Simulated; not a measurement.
A series of calculations on C2H6OSi and related structures

Part 1: Relaxation

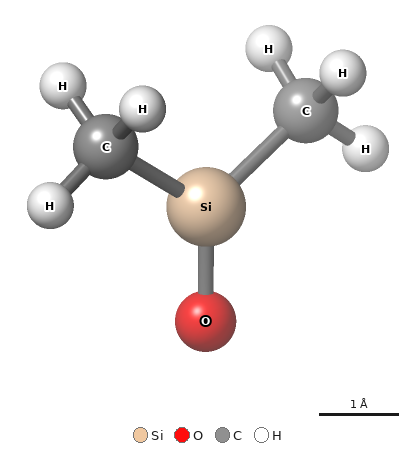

C2H6OSi, before the relaxation. The picture is a ball-and-stick view, seen at a tilt.

It is one of the separated products of a reaction.

These are results of RKS PBE0-D4/def2-TZVP, not measurements.

Input
```yaml
crystal:
  periodic: [false, false, false]
  atoms:
    - {symbol: Si, position_ang: [-0.470573, -0.575636, 0.306344]}
    - {symbol: O, position_ang: [-0.985939, -1.993206, 0.115866]}
    - {symbol: C, position_ang: [1.060479, -0.150757, 1.262501]}
    - {symbol: C, position_ang: [-1.320794, 0.932683, -0.357708]}
    - {symbol: H, position_ang: [1.747922, 0.435771, 0.645834]}
    - {symbol: H, position_ang: [0.806089, 0.462841, 2.132296]}
    - {symbol: H, position_ang: [1.564297, -1.055632, 1.601916]}
    - {symbol: H, position_ang: [-2.191874, 0.652670, -0.949851]}
    - {symbol: H, position_ang: [-1.641833, 1.579883, 0.464358]}
    - {symbol: H, position_ang: [-0.635401, 1.517762, -0.978039]}
basis:
  gaussian: {orbitals: def2-TZVP}
hamiltonian: {xc: pbe0, dispersion: d4}
relax: {f_tol: 0.005, max_steps: 200}
```

Command:
```bash
dft run in.yaml --threads 4 --pin off --events-out ev --progress --plain --max-ram 9574MiB
```

Q: What does the optimiser find from here?

A: The energy falls by 0.01 kcal/mol in 9 accepted moves (10 points after the start). The largest force component goes from 0.06 to 0.0012 eV/Å. The line search rejected the trial step at point 9 of the run, counted from 0. The largest move after the best rigid fit is that of O2, 0.059 Å. Largest moves by element: O 0.059 Å, H 0.043 Å, C 0.008 Å, Si 0.008 Å. Cost: 34 s on 4 threads of Arm Neoverse N1, on a shared host.

History of the run:

```json
{"step": "0", "E − E(0), kcal/mol": "0.00", "largest force component, eV/Å": "0.0597", "note": ""}
{"step": "1", "E − E(0), kcal/mol": "0.00", "largest force component, eV/Å": "0.0611", "note": ""}
{"step": "2", "E − E(0), kcal/mol": "-0.01", "largest force component, eV/Å": "0.0231", "note": ""}
{"step": "3", "E − E(0), kcal/mol": "-0.01", "largest force component, eV/Å": "0.0161", "note": ""}
{"step": "4", "E − E(0), kcal/mol": "-0.01", "largest force component, eV/Å": "0.0229", "note": ""}
{"step": "5", "E − E(0), kcal/mol": "-0.01", "largest force component, eV/Å": "0.0311", "note": ""}
{"step": "6", "E − E(0), kcal/mol": "-0.01", "largest force component, eV/Å": "0.0263", "note": ""}
{"step": "7", "E − E(0), kcal/mol": "-0.01", "largest force component, eV/Å": "0.0108", "note": ""}
{"step": "8", "E − E(0), kcal/mol": "-0.01", "largest force component, eV/Å": "0.0070", "note": ""}
{"step": "9", "E − E(0), kcal/mol": "-0.01", "largest force component, eV/Å": "0.0334", "note": "rejected"}
{"step": "10", "E − E(0), kcal/mol": "-0.01", "largest force component, eV/Å": "0.0012", "note": ""}
```

Final geometry:

```xyz
10

Si   -0.4665   -0.5763    0.3000
O    -0.9540   -1.9967    0.0666
C     1.0568   -0.1509    1.2694
C    -1.3259    0.9331   -0.3515
H     1.7629    0.4061    0.6462
H     0.8025    0.4924    2.1172
H     1.5414   -1.0544    1.6388
H    -2.2161    0.6547   -0.9150
H    -1.6140    1.5938    0.4718
H    -0.6547    1.5046   -0.9998
```

The end point in the same view:

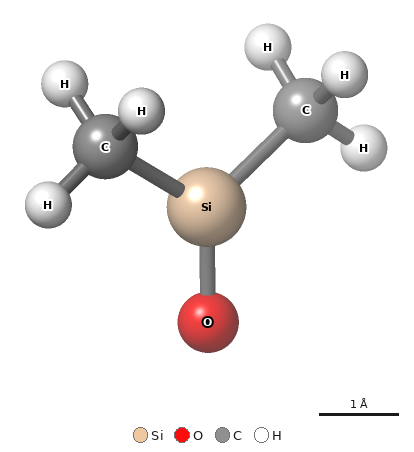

Part 2: Relaxation

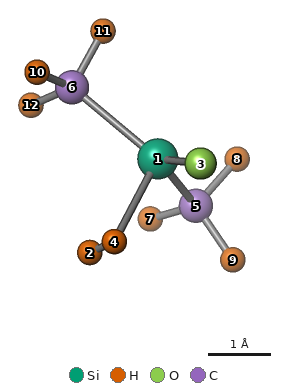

Starting structure of C2H8OSi (started from a transition state, displaced along its imaginary mode). A ball-and-stick model, seen from a free direction.

Computed with RKS PBE0-D4/def2-TZVP.

The input:
```yaml
crystal:
  periodic: [false, false, false]
  atoms:
    - {symbol: Si, position_ang: [-0.294579, -0.568323, 0.053186]}
    - {symbol: H, position_ang: [0.710521, -0.882597, -1.632367]}
    - {symbol: O, position_ang: [-0.834322, -1.954627, -0.083195]}
    - {symbol: H, position_ang: [0.380276, -1.340167, -1.456370]}
    - {symbol: C, position_ang: [1.171575, -0.091575, 1.114736]}
    - {symbol: C, position_ang: [-1.189735, 0.981926, -0.492615]}
    - {symbol: H, position_ang: [1.697815, 0.821601, 0.839390]}
    - {symbol: H, position_ang: [0.732463, 0.074991, 2.109395]}
    - {symbol: H, position_ang: [1.876961, -0.915643, 1.213305]}
    - {symbol: H, position_ang: [-1.861903, 0.780988, -1.325319]}
    - {symbol: H, position_ang: [-1.817496, 1.240931, 0.371946]}
    - {symbol: H, position_ang: [-0.571475, 1.852496, -0.712191]}
basis:
  gaussian: {orbitals: def2-TZVP}
hamiltonian: {xc: pbe0, dispersion: d4}
relax: {f_tol: 0.005, max_steps: 200}
```

Run as
```bash
dft run in.yaml --threads 4 --pin off --events-out ev --progress --plain --max-ram 9574MiB
```

Q: What does the optimiser find from here?

A: After 19 accepted moves (20 points after the start) the energy has fallen by 27.9 kcal/mol. Largest force component: 8.1 eV/Å at the start, 0.0044 eV/Å at the end. The line search rejected the trial step at point 9 of the run, counted from 0. The forces were under the threshold at step 18 (counted from 0), but the run went on from there. The largest move after the best rigid fit is that of H2, 0.81 Å. Largest moves by element: H 0.81 Å, Si 0.31 Å, O 0.27 Å, C 0.19 Å. Among the contacts that change: Si1–H2 1.987 → 3.029 Å, Si1–H4 1.825 → 2.764 Å, H2–H4 0.591 → 0.749 Å, Si1–O3 1.494 → 1.520 Å. Bond angles that change, for instance: Si1–C5–H8 103.8° → 110.3°, Si1–C5–H7 116.7° → 110.5°, C5–Si1–C6 109.2° → 112.1°. Among other motions, groups turn about Si1–C5 by about 25°, Si1–C6 by about 25°.

Final geometry:

```xyz
12

Si   -0.4718   -0.5727    0.3101
H     1.2220   -0.6074   -2.2006
O    -0.9921   -1.9894    0.1274
H     0.8308   -1.2257   -2.0388
C     1.0627   -0.1482    1.2609
C    -1.3185    0.9353   -0.3593
H     1.7507    0.4332    0.6400
H     0.8122    0.4703    2.1284
H     1.5643   -1.0531    1.6035
H    -2.1918    0.6553   -0.9482
H    -1.6357    1.5874    0.4604
H    -0.6326    1.5152   -0.9838
```

The end point in the same view:

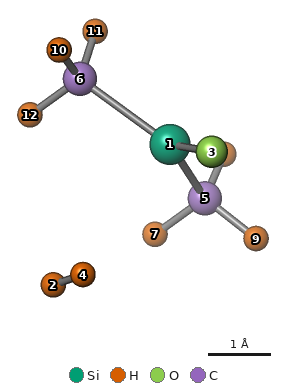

Part 3: Reaction

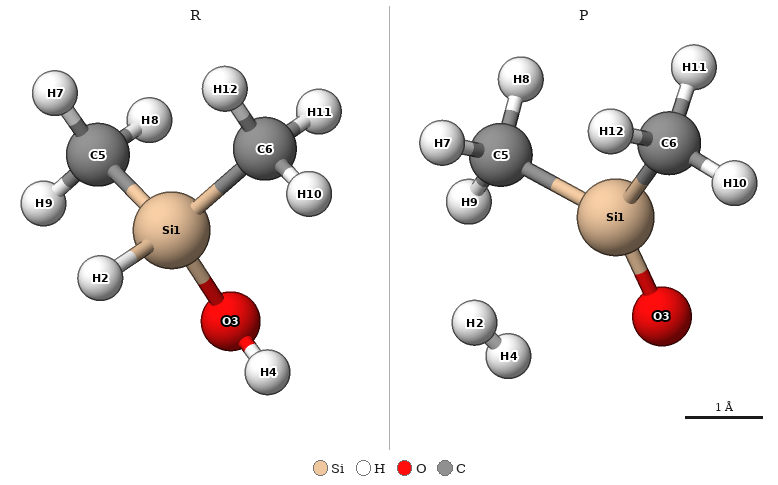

Reactant (R) and product (P) of one elementary step of C$_{2}$H$_{8}$OSi. The picture is a ball-and-stick view, seen from a free direction.

Stationary points at PBE0-D4/def2-TZVP, single-point energies with CCSD(T)/CBS, B2PLYP, r2SCAN0-D4, B3LYP-D4 (def2-TZVPP where no basis is named). The energies are electronic, without zero-point or thermal terms, and both ends are the minima reached downhill from the saddle, with any fragments still in contact. CCSD(T)/CBS stands for a frozen-core estimate: MP2 correlation extrapolated from def2-TZVPP and def2-QZVPP, CCSD(T) minus MP2 from the smaller set.

R:
```xyz
12

Si    0.1889   -0.3311   -0.3823
H     1.0428   -0.2922   -1.6089
O    -0.4709   -1.8402   -0.2128
H    -0.9754   -2.1881   -0.9484
C     1.2305   -0.0624    1.1324
C    -1.1330    0.9753   -0.5542
H     1.7246    0.9119    1.0969
H     0.6153   -0.0993    2.0351
H     2.0010   -0.8319    1.2155
H    -1.7558    0.8007   -1.4357
H    -1.7851    0.9910    0.3231
H    -0.6827    1.9665   -0.6606
```

P:
```xyz
12

Si   -0.4720   -0.5722    0.3106
H     1.2211   -0.6094   -2.2006
O    -0.9930   -1.9889    0.1290
H     0.8296   -1.2275   -2.0382
C     1.0630   -0.1479    1.2607
C    -1.3182    0.9357   -0.3596
H     1.7511    0.4327    0.6393
H     0.8130    0.4713    2.1278
H     1.5642   -1.0528    1.6038
H    -2.1917    0.6557   -0.9481
H    -1.6348    1.5885    0.4598
H    -0.6321    1.5148   -0.9847
```

What is the transition state like, and how high is the barrier?

Counted by bonded pieces, R holds C₂H₈OSi and P holds C₂H₆OSi + H₂. From R over the saddle to P, a bond forms: H2–H4 (2.85 → 0.94 → 0.75 Å). Bonds break: Si1–H2 (1.50 → 1.79 → 3.03 Å), O3–H4 (0.96 → 1.48 → 2.93 Å). The saddle has one imaginary mode, 1266i cm⁻¹. With CCSD(T)/CBS the barrier is 269.5 kJ/mol from R and 82.8 kJ/mol from P, and P lies 186.7 kJ/mol above R.

| level | barrier from R (kJ/mol) | barrier from P (kJ/mol) | P less R (kJ/mol) |
| --- | --- | --- | --- |
| CCSD(T)/CBS | 269.5 | 82.8 | 186.7 |
| B2PLYP | 262.4 | 85.9 | 176.5 |
| r2SCAN0-D4 | 266.6 | 67.5 | 199.0 |
| B3LYP-D4 | 260.0 | 85.6 | 174.4 |

Against CCSD(T)/CBS, r2SCAN0-D4 comes closest on the barrier from R (−2.9 kJ/mol) and B3LYP-D4 misses most (−9.5 kJ/mol).

Saddle geometry:

```xyz
12

Si   -0.1889   -0.5001   -0.0569
H     0.7186   -0.7799   -1.5767
O    -0.7342   -1.9577   -0.2297
H     0.1948   -1.5157   -1.2988
C     1.1701   -0.0921    1.1306
C    -1.2023    0.9876   -0.4853
H     1.7050    0.8171    0.8458
H     0.7317    0.0776    2.1205
H     1.8756   -0.9196    1.2157
H    -1.8690    0.7779   -1.3228
H    -1.8220    1.2511    0.3792
H    -0.5794    1.8539   -0.7215
```

The saddle point in the same view, with dashed sticks for the bonds that form or break:

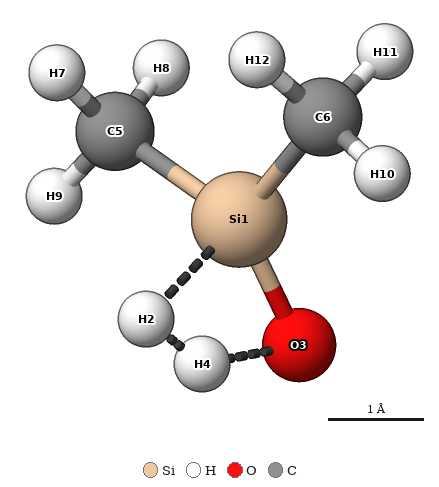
